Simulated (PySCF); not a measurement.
**Spin–spin coupling calculation, with input and output: C$_{4}$H$_{9}$FO$_{2}$S**

- system: C$_{4}$H$_{9}$FO$_{2}$S, SMILES CCS(=O)(=O)CCF
- method: PBE0/pcSseg-0 indirect spin-spin coupling, non-relativistic, IEF-PCM chloroform (PySCF 2.14.0)

The geometry comes from this level: GFN2-xTB. It belongs to a series of runs on one base structure; here: solvent chloroform; PBE0/pcSseg-0; conv 1e-08. Figures and captions count atoms from 1; the log counts them from 0 in places.

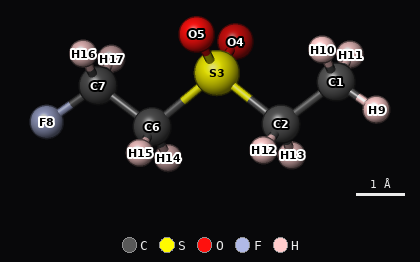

**Figure 1.** The input geometry (ball-and-stick view, seen at a tilt; atoms are numbered from 1 in the order of the input). Bond lengths as drawn: C–C 1.51 Å, C–F 1.37 Å, C–H 1.09 Å, C–S 1.82 to 1.83 Å and O–S 1.44 Å.

### Input file
```
{"job": {"kind": "j", "xc": "PBE0", "basis": "pcSseg-0", "solvent": "chloroform", "scf": {"conv": 1e-08}}, "charge": 0, "multiplicity": 1}
C      2.666357     0.529540     0.062572
C      1.515049    -0.402580    -0.247252
S     -0.023470     0.448810     0.240319
O     -0.199363     1.609024    -0.587142
O     -0.021769     0.641590     1.663152
C     -1.364697    -0.729824    -0.160250
C     -2.658182    -0.050493     0.235300
F     -3.734003    -0.863949    -0.028746
H      3.620079     0.080089    -0.205762
H      2.667686     0.762296     1.124629
H      2.540297     1.456620    -0.491263
H      1.558638    -1.320619     0.331200
H      1.428431    -0.615177    -1.308671
H     -1.331575    -0.932258    -1.227100
H     -1.202443    -1.637251     0.414508
H     -2.668333     0.164146     1.307605
H     -2.799700     0.872067    -0.334638
```

The first line tells a small driver script what to run in PySCF; the rest is the geometry in Å.

Run on 1 CPU thread, shared host.

Launch command:
```bash
OMP_NUM_THREADS=1 python <driver script> task.json out
```

### The program's output
```
final grid: 138952 points
cycle   1  E = -803.8028658758  dE =  1.796e+00  |g| = 1.203e+00  |ddm| = 4.475e+00
cycle   2  E = -803.2786789263  dE =  5.242e-01  |g| = 2.036e+00  |ddm| = 5.667e+00
cycle   3  E = -804.0851021431  dE = -8.064e-01  |g| = 2.060e-01  |ddm| = 3.978e+00
cycle   4  E = -804.0948965475  dE = -9.794e-03  |g| = 6.127e-02  |ddm| = 3.496e-01
cycle   5  E = -804.0957065793  dE = -8.100e-04  |g| = 1.081e-02  |ddm| = 6.472e-02
cycle   6  E = -804.0957277332  dE = -2.115e-05  |g| = 2.827e-03  |ddm| = 1.262e-02
cycle   7  E = -804.0957292416  dE = -1.508e-06  |g| = 3.984e-04  |ddm| = 4.501e-03
cycle   8  E = -804.0957292755  dE = -3.390e-08  |g| = 1.381e-04  |ddm| = 7.431e-04
cycle   9  E = -804.0957292802  dE = -4.713e-09  |g| = 3.848e-05  |ddm| = 2.340e-04
converged SCF energy = -804.0957292802

Indirect spin-spin couplings (Hz)
  i      j    bonds     total        FC       PSO       DSO        SD
  0 C    1 C    1     69.781    70.083    -0.533     0.231         -
  0 C    2 S    2     -1.967    -1.896    -0.089     0.018         -
  0 C    3 O    3     -0.251    -0.303     0.053    -0.002         -
  0 C    4 O    3     -0.254    -0.305     0.053    -0.002         -
  0 C    5 C    3      0.306     0.372     0.003    -0.070         -
  0 C    6 C    4      1.243     1.283     0.019    -0.058         -
  0 C    7 F    5      0.203     0.300     0.007    -0.193     0.089
  0 C    8 H    1    147.908   145.718     1.423     0.767         -
  0 C    9 H    1    134.652   132.369     1.428     0.856         -
  0 C   10 H    1    134.642   132.358     1.428     0.856         -
  0 C   11 H    2     -6.918    -6.959     0.158    -0.117         -
  0 C   12 H    2     -6.913    -6.954     0.159    -0.117         -
  0 C   15 H    5     -0.203    -0.051     0.074    -0.226         -
  0 C   16 H    5     -0.203    -0.051     0.074    -0.226         -
  1 C    2 S    1      0.719     1.135    -0.490     0.075         -
  1 C    3 O    2     -4.040    -4.799     0.738     0.021         -
  1 C    4 O    2     -4.010    -4.768     0.736     0.021         -
  1 C    5 C    2     12.119    12.400    -0.307     0.026         -
  1 C    6 C    3      0.928     0.955     0.033    -0.059         -
  1 C    7 F    4      5.187     4.685     0.088    -0.187     0.601
  1 C    8 H    2     -4.442    -4.618     0.253    -0.077         -
  1 C    9 H    2     -8.810    -8.852     0.034     0.008         -
  1 C   10 H    2     -8.819    -8.860     0.034     0.008         -
  1 C   11 H    1    151.649   149.503     1.023     1.123         -
  1 C   12 H    1    151.636   149.490     1.023     1.123         -
  1 C   13 H    3     -0.856    -0.940    -0.058     0.142         -
  1 C   14 H    3     -0.849    -0.933    -0.058     0.142         -
  1 C   15 H    4     -0.443    -0.240     0.082    -0.285         -
  1 C   16 H    4     -0.443    -0.239     0.082    -0.285         -
  2 S    5 C    1     -2.805    -2.516    -0.367     0.078         -
  2 S    6 C    2      1.250     1.263    -0.042     0.029         -
  2 S    7 F    3      7.798     7.349    -0.187    -0.043     0.680
  2 S    8 H    3     12.366    12.420     0.027    -0.080         -
  2 S    9 H    3      2.304     2.315    -0.073     0.061         -
  2 S   10 H    3      2.295     2.307    -0.073     0.061         -
  2 S   11 H    2     -0.937    -0.940    -0.058     0.061         -
  2 S   12 H    2     -0.949    -0.953    -0.058     0.062         -
  2 S   13 H    2     -1.217    -1.254    -0.025     0.061         -
  2 S   14 H    2     -1.226    -1.263    -0.024     0.061         -
  2 S   15 H    3      0.512     0.508    -0.065     0.069         -
  2 S   16 H    3      0.514     0.510    -0.065     0.069         -
  3 O    5 C    2     -4.116    -4.855     0.725     0.014         -
  3 O    6 C    3     -0.490    -0.589     0.119    -0.020         -
  3 O    7 F    4     -2.550    -1.537    -1.432     0.097     0.323
  3 O    8 H    4     -0.198    -0.314    -0.041     0.157         -
  3 O   10 H    4     -0.194    -0.118     0.133    -0.209         -
  3 O   11 H    3     -0.355    -0.992     0.282     0.354         -
  3 O   12 H    3      0.120     0.293    -0.161    -0.013         -
  3 O   13 H    3      0.125     0.282    -0.135    -0.023         -
  3 O   14 H    3     -0.275    -0.878     0.261     0.342         -
  3 O   16 H    4     -0.187    -0.090     0.146    -0.242         -
  4 O    5 C    2     -4.113    -4.853     0.727     0.014         -
  4 O    6 C    3     -0.489    -0.588     0.119    -0.020         -
  4 O    7 F    4     -2.547    -1.535    -1.434     0.097     0.325
  4 O    8 H    4     -0.200    -0.316    -0.041     0.157         -
  4 O    9 H    4     -0.196    -0.120     0.133    -0.209         -
  4 O   11 H    3      0.130     0.303    -0.160    -0.012         -
  4 O   12 H    3     -0.345    -0.981     0.282     0.354         -
  4 O   13 H    3     -0.274    -0.878     0.261     0.342         -
  4 O   14 H    3      0.122     0.279    -0.134    -0.023         -
  4 O   15 H    4     -0.184    -0.088     0.147    -0.243         -
  5 C    6 C    1     77.928    78.327    -0.705     0.306         -
  5 C    7 F    2     43.985    46.476    -2.627     0.093     0.043
  5 C    8 H    4      1.197     1.342     0.109    -0.255         -
  5 C    9 H    4     -0.393    -0.180     0.074    -0.287         -
  5 C   10 H    4     -0.393    -0.180     0.074    -0.287         -
  5 C   11 H    3     -0.824    -0.941    -0.054     0.170         -
  5 C   12 H    3     -0.829    -0.946    -0.054     0.170         -
  5 C   13 H    1    152.930   150.682     1.035     1.214         -
  5 C   14 H    1    152.773   150.524     1.035     1.214         -
  5 C   15 H    2     -5.020    -5.103    -0.000     0.083         -
  5 C   16 H    2     -5.012    -5.095     0.000     0.083         -
  6 C    7 F    1   -297.690  -359.920    38.260     0.956    23.014
  6 C    8 H    5      0.546     0.683     0.089    -0.226         -
  6 C    9 H    5     -0.185    -0.057     0.069    -0.197         -
  6 C   10 H    5     -0.185    -0.057     0.069    -0.197         -
  6 C   13 H    2     -8.807    -8.827    -0.044     0.063         -
  6 C   14 H    2     -8.840    -8.859    -0.046     0.065         -
  6 C   15 H    1    162.441   160.979     0.207     1.255         -
  6 C   16 H    1    162.490   161.028     0.207     1.254         -
  7 F    8 H    6      1.176     1.336     0.479    -0.686     0.047
  7 F    9 H    6     -0.230    -0.046     0.507    -0.716     0.026
  7 F   10 H    6     -0.230    -0.047     0.507    -0.717     0.026
  7 F   11 H    5     -0.403    -0.532     0.702    -0.518    -0.055
  7 F   12 H    5     -0.404    -0.533     0.701    -0.518    -0.055
  7 F   13 H    3      7.344     4.931     2.648     0.038    -0.273
  7 F   14 H    3      7.329     4.911     2.653     0.042    -0.277
  7 F   15 H    2     62.655    56.021    11.079    -0.687    -3.757
  7 F   16 H    2     62.663    56.014    11.090    -0.690    -3.752
  8 H    9 H    2    -14.347   -13.141     1.075    -2.281         -
  8 H   10 H    2    -14.346   -13.140     1.075    -2.281         -
  8 H   11 H    3      2.193     2.435     0.157    -0.399         -
  8 H   12 H    3      2.187     2.430     0.158    -0.401         -
  8 H   13 H    5     -0.586    -0.148     0.306    -0.744         -
  8 H   14 H    5     -0.586    -0.148     0.306    -0.744         -
  8 H   15 H    6     -0.618    -0.033     0.335    -0.920         -
  8 H   16 H    6     -0.618    -0.033     0.335    -0.920         -
  9 H   10 H    2    -13.457   -12.515     0.967    -1.909         -
  9 H   11 H    3      2.734     2.719     0.042    -0.027         -
  9 H   12 H    3      7.933     9.434     1.037    -2.538         -
  9 H   13 H    5     -0.802     0.001     0.397    -1.201         -
  9 H   14 H    5     -0.449     0.001     0.191    -0.641         -
  9 H   15 H    6     -0.406     0.014     0.149    -0.569         -
  9 H   16 H    6     -0.615    -0.001     0.258    -0.873         -
 10 H   11 H    3      7.923     9.425     1.037    -2.538         -
 10 H   12 H    3      2.741     2.725     0.042    -0.025         -
 10 H   13 H    5     -0.449     0.001     0.192    -0.641         -
 10 H   14 H    5     -0.802     0.001     0.397    -1.201         -
 10 H   15 H    6     -0.615    -0.001     0.259    -0.873         -
 10 H   16 H    6     -0.407     0.014     0.150    -0.570         -
 11 H   12 H    2    -12.344   -11.589     1.014    -1.769         -
 11 H   14 H    4      1.257     0.172    -0.641     1.725         -
 11 H   15 H    5     -0.391     0.014     0.193    -0.598         -
 11 H   16 H    5     -0.751     0.032     0.406    -1.189         -
 12 H   13 H    4      1.253     0.167    -0.641     1.728         -
 12 H   15 H    5     -0.751     0.032     0.405    -1.189         -
 12 H   16 H    5     -0.392     0.015     0.193    -0.600         -
 13 H   14 H    2    -11.932   -11.359     0.981    -1.555         -
 13 H   15 H    3      7.162     8.602     1.005    -2.445         -
 13 H   16 H    3      3.676     3.426     0.011     0.239         -
 14 H   15 H    3      3.698     3.442     0.006     0.250         -
 14 H   16 H    3      7.145     8.585     1.005    -2.445         -
 15 H   16 H    2    -10.699   -10.139     0.877    -1.436         -
```

### Summary

| quantity | value |
| --- | --- |
| outcome | converged |
| total energy | −804.095729 hartree |
| HOMO | −8.24 eV |
| LUMO | 0.80 eV |
| dipole moment | 5.34 D |
| wall time | 16 s |
| peak memory | 0.78 GiB |

### Remarks

Settings chosen away from the usual ones: solvent chloroform; PBE0/pcSseg-0; conv 1e-08.

Hardware: one thread of Arm Neoverse V2. The machine was shared with other jobs.
